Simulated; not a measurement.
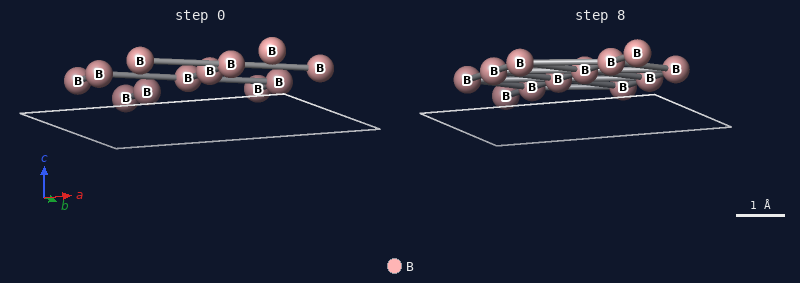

The structure of a free-standing layer of B (a generated structure, set up in Amm2) (coarse preliminary run) before (left) and after (right) a relaxation, at one scale.

A ball-and-stick model of the 2 × 2 repeat of the cell, outlined in the plane, without the vacuum, seen from a free direction.

Method: DFT PBE, scalar-relativistic, plane waves, PAW. (plane-wave cutoff 420 eV; k-point mesh 6 × 6 × 1; occupations gaussian; smearing width 0.1 eV; no spin polarisation; cell and atoms relaxed; force threshold 0.04 eV/Å; at most 70 steps)

> Summarise the run.

The largest move relative to the cell and the layer's centre is that of a B atom, 0.38 Å within the plane. In the plane the drawn cell goes a 6.563 → 5.983 Å (−8.8 %), b 6.563 → 5.983 Å (−8.8 %). Some distances before and after: B–B 2.527 → 1.616 Å, B–B 2.396 → 1.930 Å, B–B 1.303 → 1.616 Å, B–B 1.332 → 1.616 Å. New bonds form, among them: B–B (2.53 → 1.62 Å). Among the angles between lasting bonds that change: B–B–B 177.0° → 130.5°, B–B–B 88.5° → 65.3°. The energy falls by 1854 meV per atom in 7 accepted moves (8 points after the start). Largest force component: 12 eV/Å at the start, 0.00045 eV/Å at the end. At 1 point the geometry stayed and the basis and grid were re-selected for the new cell (energy shift of 1.1 meV per atom at most each time). The program noted that it reset the height of the cell. Cost: 65 s on 1 thread of Arm Neoverse N1 (shared host), peak memory 0.37 GiB.

Limits of the set-up: an odd number of electrons was run without spin polarisation, which fails if the electron would localise.
